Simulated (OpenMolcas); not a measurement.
# HF (SMILES F) at 3 levels

We compute a comparison of 3 runs (B2PLYP/3-21G, PBE0/3-21G, UB3LYP/3-21G) of HF. 

The calculation is run with OpenMolcas 26.06.

**1. The molecule**

The species is HF (2 atoms), meant as a singlet with charge 0. As SMILES, `F`. The F1–H2 distance was set to 1.840 Å, away from the relaxed value.

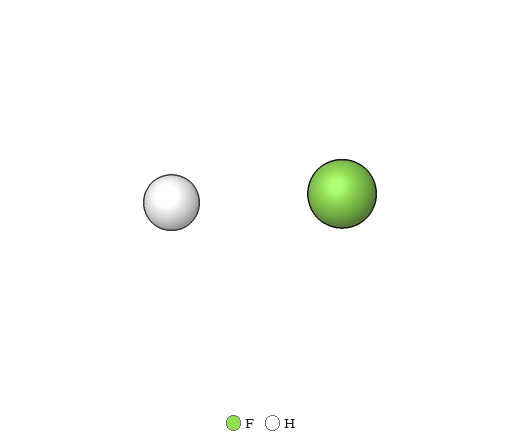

Viewed from a chosen angle; fluorine green, hydrogen white.

**2. A single-point energy at B2PLYP/3-21G (run 1)**

test.input

```
&GATEWAY
BASLIB=$CurrDir
COORD
2
angstrom
F       -1.169981       0.433793      -0.589190
H        0.390000      -0.144600       0.196400
BASIS=3-21G
GROUP=NoSym
&SEWARD
GRIDINPUT
Grid=UltraFine
End of Grid
&SCF
KSDFT=B2PLYP_SCF
THRESHOLDS=1e-10 1e-07 1e-07 1e-05
PRORBITALS=1 1
&MBPT2
FROZEN=1
```

The basis set 3-21G is read from a file made from the Basis Set Exchange's data (not shown).

Command:

```
export MOLCAS_MEM=1860
pymolcas test.input > test.log
```

The program printed:

```text
--- Start Module: gateway ---
[...]
--- Stop Module: gateway /rc=_RC_ALL_IS_WELL_ ---
[...]
      Basis functions           11
[...]
--- Start Module: scf ---
[...]
       Convergence after  12 Iterations
[...]
::    Total KS-DFT energy                             -99.5516492760
[...]
      Total spin, S                                     0.0000000000
[...]
      Total electronic charge=   10.000000
      Total            charge=   -0.000000
[...]
      Dipole Moment (debye):
      Origin of the operator (angstrom)=   -1.0914    0.4047   -0.5496
                   X=  1.8707E+00               Y= -6.9358E-01               Z=  9.4204E-01           Total=  2.2063E+00
      Quadrupole Moment (debye*angstrom):
[...]
--- Stop Module: scf /rc=_RC_ALL_IS_WELL_ ---
[...]
--- Start Module: mbpt2 ---
[...]
 ###    WARNING: MP2 implementation intended for RHF references only         ###
 ###############################################################################
MBPT2 WARNING: Reference function according to RunFile:KS-DFT
I'll assume you know what you're doing and continue
WARNING!
Default frozen orbitals as non valence orbitals is overwritten by user input.
Default values:   1
[...]
       Reference weight ( Cref**2 )         =        0.84539
::    Total MBPT2 energy                              -99.7815196044
[...]
      Total MBPT2 calculations                           0.03      0.03
--- Stop Module: mbpt2 /rc=_RC_ALL_IS_WELL_ ---
[...]
```

Run time: 2.4 s. Hardware: 1 thread of Arm Neoverse V2, shared host; peak memory 0.37 GiB.

**3. A single-point energy at PBE0/3-21G (run 2)**

test.inp

```
* FH Kohn-Sham DFT
&GATEWAY
BASLIB = $CurrDir
COORD
2
angstrom
F       -1.169981       0.433793      -0.589190
H        0.390000      -0.144600       0.196400
BASIS = 3-21G
GROUP = NoSym
&SEWARD
GRIDINPUT
Grid=UltraFine
End of Grid
&SCF
KSDFT = PBE0
THRESHOLDS = 1e-10 1e-07 1e-07 1e-05
PRORBITALS = 1 1
```

The basis set 3-21G is read from a file made from the Basis Set Exchange's data (not shown).

Command:

```
export MOLCAS_MEM=1860
pymolcas test.inp > test.log
```

The program printed:

```text
--- Start Module: gateway ---
[...]
--- Stop Module: gateway /rc=_RC_ALL_IS_WELL_ ---
--- Start Module: seward ---
[...]
      Basis functions           11
--- Stop Module: seward /rc=_RC_ALL_IS_WELL_ ---
--- Start Module: scf ---
[...]
       Convergence after  11 Iterations
[...]
::    Total KS-DFT energy                             -99.6047376976
[...]
      Total spin, S                                     0.0000000000
[...]
      Total electronic charge=   10.000000
      Total            charge=   -0.000000
[...]
      Dipole Moment (debye):
      Origin of the operator (angstrom)=   -1.0914    0.4047   -0.5496
                   X=  1.7816E+00               Y= -6.6057E-01               Z=  8.9720E-01           Total=  2.1013E+00
      Quadrupole Moment (debye*angstrom):
[...]
--- Stop Module: scf /rc=_RC_ALL_IS_WELL_ ---
[...]
```

It took 2.2 s on 1 thread of Arm Neoverse V2, shared host; peak memory 0.37 GiB.

**4. A single-point energy at UB3LYP/3-21G (run 3)**

test.input

```
* FH Kohn-Sham DFT

&GATEWAY
 BASLIB=$CurrDir
 COORD
 2
 angstrom
 F       -1.169981       0.433793      -0.589190
 H        0.390000      -0.144600       0.196400
 BASIS=3-21G
 GROUP=NoSym

&SEWARD
 GRIDINPUT
 Grid=UltraFine
 End of Grid

&SCF
 UHF
 KSDFT=B3LYP
 THRESHOLDS=1e-10 1e-07 1e-07 1e-05
 SCRAMBLE=0.25
 PRORBITALS=1 1
```

The basis set 3-21G is read from a file made from the Basis Set Exchange's data (not shown).

Command:

```
export MOLCAS_MEM=1860
pymolcas test.input > test.log
```

The program printed:

```text
--- Start Module: gateway ---
[...]
--- Stop Module: gateway /rc=_RC_ALL_IS_WELL_ ---
--- Start Module: seward ---
[...]
      Basis functions           11
--- Stop Module: seward /rc=_RC_ALL_IS_WELL_ ---
--- Start Module: scf ---
[...]
       Convergence after  25 Iterations
[...]
::    Total KS-DFT energy                             -99.7173200153
[...]
      Total spin, S                                     0.3660322422
[...]
      Total electronic charge=   10.000000
      Total            charge=   -0.000000
[...]
      Dipole Moment (debye):
      Origin of the operator (angstrom)=   -1.0914    0.4047   -0.5496
                   X=  1.2583E+00               Y= -4.6655E-01               Z=  6.3368E-01           Total=  1.4841E+00
      Quadrupole Moment (debye*angstrom):
[...]
--- Stop Module: scf /rc=_RC_ALL_IS_WELL_ ---
[...]
```

It took 4.8 s on 1 thread of Arm Neoverse V2, shared host; peak memory 0.37 GiB.

**5. All runs side by side**

| run | level | frozen core orbitals | scramble | energy (Eh) | dipole moment (D) | HOMO energy (eV) | LUMO energy (eV) | wall time |
| --- | --- | --- | --- | --- | --- | --- | --- | --- |
| 1 | B2PLYP/3-21G | 1 | – | -99.613714 | 2.21 | -11.21 | -3.11 | 2.4 s |
| 2 | PBE0/3-21G | – | – | -99.604738 | 2.10 | -9.13 | -4.49 | 2.2 s |
| 3 | UB3LYP/3-21G | – | 0.25 | -99.717320 | 1.48 | -8.83 | -4.07 | 4.8 s |

**6. Outcome**

| quantity | value |
| --- | --- |
| run 3: total energy | -99.71732 Eh |
| run 3: dipole moment | 1.48 D |
| run 3: HOMO energy | -8.83 eV |
| run 3: LUMO energy | -4.07 eV |
| run 3: HOMO–LUMO gap | 4.76 eV |
| run 3: ⟨S²⟩ | 0.500 |

The dipole moment (its size) runs from 1.48 D (UB3LYP/3-21G) to 2.21 D (B2PLYP/3-21G). A double hybrid's value is that of its SCF part. The HOMO–LUMO gap runs from 4.64 eV (PBE0/3-21G) to 8.10 eV (B2PLYP/3-21G). For B2PLYP the log adds the whole second-order term; the table takes 0.27 of it, as the functional is defined. Totals of different functionals can't be ranked against each other. In runs 1, 2 a closed-shell determinant meets a far-stretched bond, which it describes badly. Spin contamination of the reference: run 3 ⟨S²⟩ = 0.50. All runs together took 9.4 s, the longest 4.8 s.
